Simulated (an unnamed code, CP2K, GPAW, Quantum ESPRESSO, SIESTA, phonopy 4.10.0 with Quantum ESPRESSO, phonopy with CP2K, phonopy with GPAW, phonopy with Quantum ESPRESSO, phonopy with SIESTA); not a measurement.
# ScB (Pm-3m): phonons from several programs

How far do programs and bases agree on the phonons of ScB (Pm-3m)?

Method: DFT LDA, scalar-relativistic, plane waves, JTH PAW pseudopotentials (first level), in Quantum ESPRESSO 7.5.

The structure was built from a prototype and need not be the compound's stable phase.

### Step 1. The starting structure

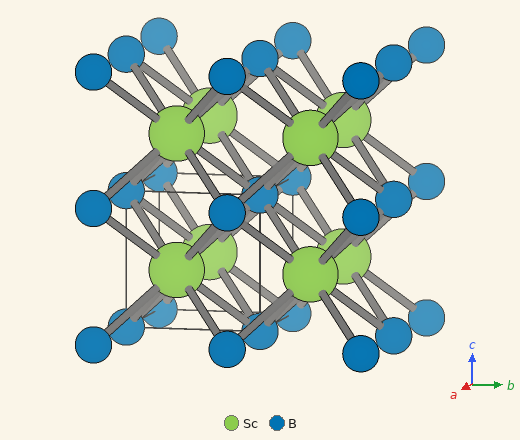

The cell as given, slightly off an axis (scandium green, boron blue). 2×2×2 cells are drawn. Some periodic images of atoms are drawn too.

### Step 2. A first look

A cheap run with smearing and empty bands tells whether the crystal has a gap, which sets the smearing width and the k meshes later on.

This step: DFT LDA, scalar-relativistic, plane waves, PAW; PAW set soft_1 (unnamed code).

Input file input.yaml:

```yaml
crystal:
  lattice:
    - [3.23161, 0.0, 0.0]
    - [0.0, 3.23161, 0.0]
    - [0.0, 0.0, 3.23161]
  atoms:
    - { symbol: Sc, position: [0.5, 0.5, 0.5] }
    - { symbol: B, position: [0.0, 0.0, 0.0] }
kpoints:
  mp_grid: { grid: [6, 6, 6] }
hamiltonian:
  xc: lda
  pseudopotentials: { kind: paw, paw: { folder: soft_1 }, xc_functional: pbe }
scf:
  occupations: { method: gaussian, width: 0.1 }
output:
  forces: true
  stress: true
  eigenvalues: true
```

Started as:

```
$ dft run input.yaml --threads 4 --pin off --max-ram 9216MiB --backend cpu --events-out ev --progress --plain --runs-dir out
```

Numbers of over 12 decimals in the logs are rounded to 6 here.

What it wrote:

```text
Engine: dft, x86_64-unknown-linux-gnu
Pseudopotentials: kind: paw
Pseudopotential: Sc, paw, valence charge 11, recommended cutoff 420 eV (normal), soft_1/Sc.paw
Pseudopotential: B, paw, valence charge 3, recommended cutoff 420 eV (normal), soft_1/B.paw
Functional definition: SPW92
  exchange = slater_x
  correlation = pw_c
Crystal: 2 atoms, lattice volume = 33.749 Å³
Basis set: ecut = 420 eV, 691 PW (Γ)
Bands: 11, of which v1, the nominal top of the filled ones, is band 7 counted from 1 (6 counted from 0)
Symmetry: 48 space group operations
Space group: Pm-3m (ITA 221), of the structure as read, at distance tolerance 3.2e-5 Å
k-points: 20 of 216
Non-local potential: Sc, projectors of the file, l = 0: 3, l = 1: 2, l = 2: 3, l = 3: 1
Non-local potential: B, projectors of the file, l = 0: 2, l = 1: 2, l = 2: 1
PAW form: soft (Blöchl's): semilocal exchange-correlation on the pseudo side does not see the compensation charge
[...]
E_ewald      = -939.691253
  E_core_change = 0.350757  (= ΣΔE_core)
  E_smearing   = -0.007940  (= −TS)
  E_closure    = -0.000000  (closes the sum)
  Σ components = -2237.952768   (vs F -2237.952768, Δ=0.00e0)
--- Forces (eV/Å), atoms counted from 1 ---
  atom   1  Sc     0.00000000    -0.00000000     0.00000000
  atom   2  B     -0.00000000     0.00000000    -0.00000000
  max |Σ_I F_I| component: 2.92e-29 eV/Å
--- Stress (GPa, compression-positive) ---
      -24.094203       0.000000       0.000000
       -0.000000     -24.094203       0.000000
        0.000000       0.000000     -24.094203
  P = ⅓ Tr σ = -24.0942 GPa (-240.942 kbar)
--- Band table (eV; the first three rows and the last of 20) ---
  k-point 0: bands = [... 3 lower, -19.6792, -0.1678, 8.1122, 8.1122, 10.5408, 10.5408, 10.5408, 11.3421]
  k-point 1: bands = [... 3 lower, -19.6735, 0.2056, 7.4329, 8.2520, 9.7641, 9.7641, 10.4695, 11.3793]
  k-point 2: bands = [... 3 lower, -19.6620, 1.2284, 5.5315, 8.5582, 9.0174, 9.0174, 11.3683, 11.4549]
  k-point 19: bands = [... 3 lower, -19.8580, 5.4526, 5.6498, 5.6498, 5.6498, 12.2253, 12.2253, 13.7187]
[key lines of the parts left out:]
SCF converged after 7 iterations
Free energy (F): -2237.952768 eV
Fermi energy:    8.264618 eV
```

The job ended after 0.96 s (4 threads of AMD EPYC 9R45, shared host; peak memory 0.33 GiB).

Worked out from the results:

| Property | Result |
| --- | --- |
| pressure | -24.09 GPa |
| volume per atom | 16.87 Å³ |
| gap on the k-mesh | 0 eV |

No gap opens on this mesh, so smearing is kept; the start stands at -24 GPa.

### Step 3. The level's own cell, Quantum ESPRESSO LDA

A level has its own equilibrium cell, which is sought here; levels that aren't relaxed below take the first one's cell. Plane waves with JTH PAW potentials: the basis doesn't move with the atoms and converges with the cutoff.

This step: DFT LDA, scalar-relativistic, plane waves, JTH PAW pseudopotentials (Quantum ESPRESSO 7.5).

Input file relax.py:

```python
import os
import numpy as np
from ase.io import read, write
from ase.calculators.espresso import Espresso, EspressoProfile
from ase.constraints import FixSymmetry
from ase.optimize import BFGS
from ase.filters import FrechetCellFilter

def calculator(label):
    return Espresso(profile=EspressoProfile(command='mpirun -n 4 pw.x -nk 4', pseudo_dir=os.path.abspath('pseudo')), directory=label,
                    pseudopotentials={'Sc': 'Sc.upf', 'B': 'B.upf'}, kpts=(14, 14, 14),
                    input_data=dict(ecutwfc=54.0, ecutrho=270.0, occupations='smearing', smearing='fd', degauss=0.00735, conv_thr=1e-10,
                                    mixing_beta=0.7, electron_maxstep=200, tprnfor=True, tstress=True))

atoms = read('POSCAR')
atoms.set_constraint(FixSymmetry(atoms, symprec=1e-3))
atoms.calc = calculator('relax')
opt = BFGS(FrechetCellFilter(atoms), trajectory='relax.traj')
if not opt.run(fmax=0.002, steps=80):
    raise RuntimeError('relaxation not converged')
print('cell', atoms.cell.cellpar().round(4), 'volume per atom', round(atoms.get_volume() / len(atoms), 4))
```

Input file POSCAR:

```
Sc B 
 1.0000000000000000
     3.2316099999999999    0.0000000000000000    0.0000000000000000
     0.0000000000000000    3.2316099999999999    0.0000000000000000
     0.0000000000000000    0.0000000000000000    3.2316099999999999
 Sc  B  
   1   1
Direct
  0.5000000000000000  0.5000000000000000  0.5000000000000000
  0.0000000000000000  0.0000000000000000  0.0000000000000000
```

Started as:

```
$ python relax.py
```

What it wrote:

```text
[clock times left out]
Step          Energy          fmax
BFGS:    0    -2236.172733        2.504291
BFGS:    1    -2236.425065        2.200705
BFGS:    2    -2237.051857        0.365643
BFGS:    3    -2237.063323        0.101406
BFGS:    4    -2237.064198        0.002632
BFGS:    5    -2237.064197        0.000135
cell [ 2.9042  2.9042  2.9042 90.     90.     90.    ] volume per atom 12.2478
```

Step by step:

| step | energy less that of the first step (eV) | volume (Å³) |
| --- | --- | --- |
| 1 | 0.0000 | 33.75 |
| 2 | -0.2523 | 31.99 |
| 3 | -0.8791 | 23.70 |
| 4 | -0.8906 | 24.73 |
| 5 | -0.8915 | 24.50 |
| 6 | -0.8915 | 24.50 |

| conventional cell, symmetrised | before | after | change |
| --- | --- | --- | --- |
| a (Å) | 3.232 | 2.904 | -10.1 % |
| b (Å) | 3.232 | 2.904 | -10.1 % |
| c (Å) | 3.232 | 2.904 | -10.1 % |
| volume (Å³/atom) | 16.87 | 12.25 | -27.4 % |

The relaxed structure:

```cif
data_structure
_symmetry_space_group_name_H-M 'P 1'
_symmetry_Int_Tables_number 1
_cell_length_a 2.9042
_cell_length_b 2.9042
_cell_length_c 2.9042
_cell_angle_alpha 90.000
_cell_angle_beta 90.000
_cell_angle_gamma 90.000
_cell_volume 24.50
loop_
_atom_site_label
_atom_site_type_symbol
_atom_site_fract_x
_atom_site_fract_y
_atom_site_fract_z
_atom_site_occupancy
Sc1 Sc 0.50000 0.50000 0.50000 1
B2 B 0.00000 0.00000 0.00000 1
```

Worked out from the results:

- volume per atom: 12.25 Å³

The cutoff is raised for this step, since the stress converges more slowly than the forces and a low one would shrink the cell.

### Step 4. Displaced cells, Quantum ESPRESSO LDA (own cell)

Moving one atom of a 2×2×2 supercell by 0.02 Å and reading all forces gives a row of force constants; symmetry keeps the number of cells small.

Input file forces.py:

```python
import os
import numpy as np
from ase.io import read, write
from ase.calculators.espresso import Espresso, EspressoProfile
from glob import glob

def calculator(label):
    return Espresso(profile=EspressoProfile(command='mpirun -n 4 pw.x -nk 4', pseudo_dir=os.path.abspath('pseudo')), directory=label,
                    pseudopotentials={'Sc': 'Sc.upf', 'B': 'B.upf'}, kpts=(6, 6, 6),
                    input_data=dict(ecutwfc=40.0, ecutrho=200.0, occupations='smearing', smearing='fd', degauss=0.00735, conv_thr=1e-10,
                                    mixing_beta=0.7, electron_maxstep=200, tprnfor=True, tstress=False))

forces = []
for name in sorted(glob('POSCAR-*')):
    atoms = read(name, format='vasp')
    atoms.calc = calculator(name.replace('POSCAR', 'disp'))
    forces.append(atoms.get_forces())
    print(name, 'energy', round(atoms.get_potential_energy(), 6), 'eV  largest force', round(float(abs(forces[-1]).max()), 5), 'eV/A', flush=True)
np.save('forces.npy', np.array(forces))
```

Input file POSCAR:

```
Sc B 
 1.0000000000000000
     2.9042186999999990    0.0000000000000000    0.0000000000000000
     0.0000000000000000    2.9042186999999990    0.0000000000000000
     0.0000000000000000    0.0000000000000000    2.9042186999999990
 Sc  B  
   1   1
Direct
  0.5000000000000000  0.5000000000000000  0.5000000000000000
  0.0000000000000000  0.0000000000000000  0.0000000000000000
```

Input file displace.py:

```python
import phonopy
from phonopy.interface.calculator import read_crystal_structure, write_supercells_with_displacements

cell, info = read_crystal_structure('POSCAR', interface_mode='vasp')
ph = phonopy.Phonopy(cell, supercell_matrix=[2, 2, 2], primitive_matrix='P')
ph.generate_displacements(distance=0.02)
write_supercells_with_displacements('vasp', ph.supercell, ph.supercells_with_displacements)
ph.save('phonopy_disp.yaml')
print(len(ph.supercells_with_displacements), 'displaced supercells of', len(ph.supercell), 'atoms')
```

Started as:

```
$ python displace.py
$ python forces.py
```

What it wrote:

```text
POSCAR-001 energy -17896.457798 eV  largest force 0.21395 eV/A
POSCAR-002 energy -17896.458615 eV  largest force 0.13222 eV/A
```

The largest force components lie between 0.13 and 0.21 eV/Å. The forces are taken at 40 Ry, well under the cutoff of the relaxation, so they carry a larger basis error.

### Step 5. Force constants by phonopy, Quantum ESPRESSO LDA (own cell)

Forces over shifts give the constants, symmetry fills in the rest, and the drift of the forces is removed so that the acoustic modes vanish at Γ. Only wavevectors that fit the supercell are exact.

Input file phonons.py:

```python
import numpy as np
import phonopy

ph = phonopy.load('phonopy_disp.yaml', produce_fc=False, is_nac=False)
f = np.load('forces.npy')
ph.forces = f - f.mean(axis=1, keepdims=True)
ph.produce_force_constants()
ph.symmetrize_force_constants()
ph.run_mesh([2, 2, 2], is_gamma_center=True)
for q, w, x in zip(ph.mesh.qpoints, ph.mesh.weights, ph.mesh.frequencies):
    print('q', np.round(q, 4), 'weight', w, 'THz', np.round(x, 3))
ph.run_mesh([15, 15, 15], is_gamma_center=True)
ph.run_thermal_properties(temperatures=[100, 300], cutoff_frequency=0.05)
for t, F, S, C in zip(*ph.thermal_properties.thermal_properties):
    print(f'T {t:.0f} K  F {F:.3f} kJ/mol  S {S:.3f} J/K/mol  Cv {C:.3f} J/K/mol')
```

Started as:

```
$ python phonons.py
```

What it wrote:

```text
q [0. 0. 0.] weight 1 THz [-0.     0.     0.    10.832 10.832 10.832]
q [-0.5  0.   0. ] weight 3 THz [ 5.281  5.281 10.357 10.519 10.519 13.624]
q [-0.5 -0.5  0. ] weight 3 THz [ 2.624  3.576  3.576 11.765 15.936 15.936]
q [-0.5 -0.5 -0.5] weight 1 THz [ 9.358  9.358  9.358 14.397 14.397 14.397]
T 100 K  F 10.819 kJ/mol  S 9.070 J/K/mol  Cv 16.919 J/K/mol
T 300 K  F 5.622 kJ/mol  S 41.489 J/K/mol  Cv 40.780 J/K/mol
```

Worked out from the results:

```
share of modes beyond 3i cm⁻¹ on the dense interpolated mesh       : 0
lowest frequency on the path                                       : 0 cm⁻¹
highest optical zone-centre mode (no LO-TO term)                   : 361.3 cm⁻¹
lowest optical zone-centre mode                                    : 361.3 cm⁻¹
lowest mode on the q mesh (acoustic ones at the zone centre apart) : 87.54 cm⁻¹
```

No LO-TO term; unit eigenvectors of the mass-weighted matrix. Modes at Γ, with each element's share of the kinetic energy:

| mode | frequency (cm⁻¹) | symmetry | Sc % | B % |
| --- | --- | --- | --- | --- |
| 1 | 0.0 | T1u | 81 | 19 |
| 2 | 0.0 | T1u | 81 | 19 |
| 3 | 0.0 | T1u | 81 | 19 |
| 4 | 361.3 | T1u | 19 | 81 |
| 5 | 361.3 | T1u | 19 | 81 |
| 6 | 361.3 | T1u | 19 | 81 |

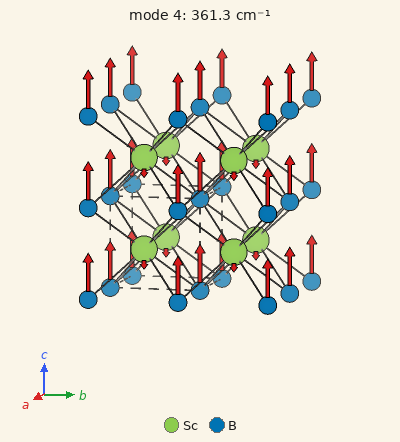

Displacement patterns of mode 4 at Γ; arrows are exaggerated. 2×2×2 cells are drawn. Some periodic images of atoms are drawn too.

Frequencies (cm⁻¹) at each irreducible wavevector; negative means imaginary. Frequencies by wavevector:

| q (fractions) | star | mode 1 | mode 2 | mode 3 | mode 4 | mode 5 | mode 6 |
| --- | --- | --- | --- | --- | --- | --- | --- |
| 0 0 0 | 1 | 0 | 0 | 0 | 361.3 | 361.3 | 361.3 |
| -0.5 0 0 | 3 | 176.2 | 176.2 | 345.5 | 350.9 | 350.9 | 454.4 |
| -0.5 -0.5 0 | 3 | 87.54 | 119.3 | 119.3 | 392.4 | 531.6 | 531.6 |
| -0.5 -0.5 -0.5 | 1 | 312.2 | 312.2 | 312.2 | 480.2 | 480.2 | 480.2 |

Phonopy, no LO-TO term. Phonon branches along the path, in cm⁻¹:

| point | branch 1 | branch 2 | branch 3 | branch 4 | branch 5 | branch 6 |
| --- | --- | --- | --- | --- | --- | --- |
| Γ | 0 | 0 | 0 | 361 | 361 | 361 |
| X | 176 | 176 | 346 | 351 | 351 | 454 |
| M | 88 | 119 | 119 | 392 | 532 | 532 |
| Γ | 0 | 0 | 0 | 361 | 361 | 361 |
| R | 312 | 312 | 312 | 480 | 480 | 480 |
| X | 176 | 176 | 346 | 351 | 351 | 454 |
| jump to R | 312 | 312 | 312 | 480 | 480 | 480 |
| M | 88 | 119 | 119 | 392 | 532 | 532 |

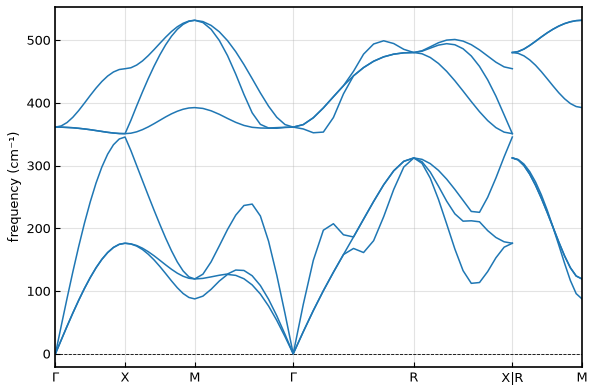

Phonon branches along the path.

The phonon density of states has structure finer than the step of the table below, so its rows give means over 25 cm⁻¹, whole bins alone (the curve runs from -10 to 557 cm⁻¹). Peaks (cm⁻¹: height): B 125.4: 0.00495, 360.7: 0.0203, 424.8: 0.0129, 496.1: 0.0223; Sc 125.4: 0.0243, 214.5: 0.0171, 496.1: 0.00674.

Phonopy on the run's constants, 19x19x19 mesh, Gaussian sigma 4.0 cm-1. Table of phonon density of states by wavenumber; means over each step; values in 1/cm⁻¹/cell:

| wavenumber (cm⁻¹) | B | Sc |
| --- | --- | --- |
| 25 | 3.0e-5 | 1.2e-4 |
| 50 | 1.2e-4 | 5.0e-4 |
| 75 | 3.0e-4 | 0.00129 |
| 100 | 9.5e-4 | 0.00566 |
| 125 | 0.00397 | 0.0205 |
| 150 | 0.00307 | 0.0166 |
| 175 | 0.00248 | 0.0132 |
| 200 | 0.00330 | 0.0134 |
| 225 | 0.00308 | 0.0143 |
| 250 | 0.00156 | 0.00805 |
| 275 | 7.6e-4 | 0.00422 |
| 300 | 2.9e-4 | 0.00195 |
| 325 | 8.0e-5 | 2.2e-4 |
| 350 | 0.00757 | 6.1e-4 |
| 375 | 0.0180 | 0.00144 |
| 400 | 0.0138 | 0.00152 |
| 425 | 0.0107 | 0.00194 |
| 450 | 0.0122 | 0.00273 |
| 475 | 0.0151 | 0.00415 |
| 500 | 0.0178 | 0.00561 |
| 525 | 0.00476 | 0.00203 |

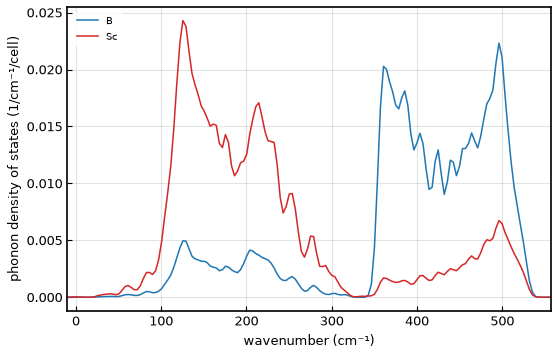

Phonon density of states against wavenumber.

The lowest mode on the 2×2×2 mesh, acoustic ones at Γ apart, lies at 88 cm⁻¹.

### Step 6. Relaxing the cell, GPAW LDA

A level has its own equilibrium cell, which is sought here; levels that aren't relaxed below take the first one's cell. Plane waves don't move with the atoms and converge with the cutoff; the PAW setups add fixed atomic parts.

This step: DFT LDA, scalar-relativistic, plane waves, GPAW PAW setups (GPAW 26.7.0).

Input file relax.py:

```python
import os
import numpy as np
from ase.io import read, write
from gpaw import GPAW, PW, FermiDirac
from ase.constraints import FixSymmetry
from ase.optimize import BFGS
from ase.filters import FrechetCellFilter

def calculator(label):
    return GPAW(mode=PW(850), xc='LDA', kpts={'size': (14, 14, 14), 'gamma': True}, occupations=FermiDirac(0.1),
                convergence={'forces': 1e-4, 'density': 1e-7}, maxiter=200, txt=label + '.txt')

atoms = read('POSCAR')
atoms.set_constraint(FixSymmetry(atoms, symprec=1e-3))
atoms.calc = calculator('relax')
opt = BFGS(FrechetCellFilter(atoms), trajectory='relax.traj')
if not opt.run(fmax=0.002, steps=80):
    raise RuntimeError('relaxation not converged')
print('cell', atoms.cell.cellpar().round(4), 'volume per atom', round(atoms.get_volume() / len(atoms), 4))
```

POSCAR is that of step 4.

Started as:

```
$ mpirun -n 4 gpaw python relax.py
```

What it wrote:

```text
[clock times left out]
Step          Energy          fmax
BFGS:    0      -12.776835        0.026221
BFGS:    1      -12.776849        0.020261
BFGS:    2      -12.776854        0.000062
cell [ 2.9018  2.9018  2.9018 90.     90.     90.    ] volume per atom 12.2176
cell [ 2.9018  2.9018  2.9018 90.     90.     90.    ] volume per atom 12.2176
cell [ 2.9018  2.9018  2.9018 90.     90.     90.    ] volume per atom 12.2176
cell [ 2.9018  2.9018  2.9018 90.     90.     90.    ] volume per atom 12.2176
```

Little changed from the start: no atom moved by 0.005 Å and no cell edge by 0.1 %.

Numbers from this step:

* volume per atom: 12.22 Å³

Its volume is 0.2 % below that of the first level. The cutoff is raised for this step, since the stress converges more slowly than the forces and a low one would shrink the cell.

### Step 7. Displaced cells, GPAW LDA (own cell)

Input file forces.py:

```python
import os
import numpy as np
from ase.io import read, write
from gpaw import GPAW, PW, FermiDirac
from glob import glob
from ase.parallel import parprint, world

def calculator(label):
    return GPAW(mode=PW(650), xc='LDA', kpts={'size': (6, 6, 6), 'gamma': True}, occupations=FermiDirac(0.1),
                convergence={'forces': 1e-4, 'density': 1e-7}, maxiter=200, txt=label + '.txt')

forces = []
for name in sorted(glob('POSCAR-*')):
    atoms = read(name, format='vasp')
    atoms.calc = calculator(name.replace('POSCAR', 'disp'))
    forces.append(atoms.get_forces())
    parprint(name, 'energy', round(atoms.get_potential_energy(), 6), 'eV  largest force', round(float(abs(forces[-1]).max()), 5), 'eV/A', flush=True)
if world.rank == 0:
    np.save('forces.npy', np.array(forces))
```

Input file POSCAR:

```
Sc B 
 1.0000000000000000
     2.9018265000000003    0.0000000000000000    0.0000000000000000
     0.0000000000000000    2.9018265000000003    0.0000000000000000
     0.0000000000000000    0.0000000000000000    2.9018265000000003
 Sc  B  
   1   1
Direct
  0.5000000000000000  0.5000000000000000  0.5000000000000000
  0.0000000000000000  0.0000000000000000  0.0000000000000000
```

displace.py is that of step 4.

Started as:

```
$ python displace.py
$ mpirun -n 4 gpaw python forces.py
```

What it wrote:

```text
POSCAR-001 energy -102.066485 eV  largest force 0.21422 eV/A
POSCAR-002 energy -102.067309 eV  largest force 0.13241 eV/A
```

Worked out from the results:

```
net force left over, by displaced cell : 1.00e-5, 0 eV/Å
```

The largest force components lie between 0.13 and 0.21 eV/Å. The forces are taken at 650 eV, well under the cutoff of the relaxation, so they carry a larger basis error.

(Continued in part 2 of 3.)

[Host names and launcher messages were left out of these logs when they were recorded.]

[Logs are printed without paths, hosts, clocks, repeated set-up lines and the standing remarks that a program may print on its own settings, such as how far it seeks lower states.]

[Hosts, paths, dates, database ids (printed as entryN), source tags and the programs' standing remarks are cut or masked in the printed files.]
